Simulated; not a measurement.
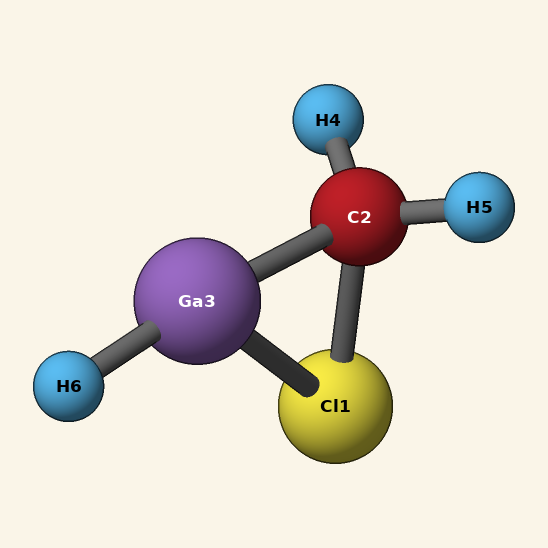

The questions are on Mulliken charges. State: charge +1, singlet. Computed geometry: PBE0-D4/def2-TZVP optimisation. No frequency run is at hand to confirm it as a minimum. Level of theory: RKS PBE0-D4/def2-TZVP.

List the Mulliken charges.

```
atom  value (e)
 Cl1       0.04
  C2      −0.25
 Ga3       0.61
  H4       0.23
  H5       0.23
  H6       0.15
```

Mulliken values depend strongly on the basis set and can even reverse the polarity of a bond.

Run time: the PBE0-D4/def2-TZVP run behind this (6 atoms in its input) took 22 s of wall time on 2 threads of Arm Neoverse V1. The host was shared with other jobs. The program was a development build.
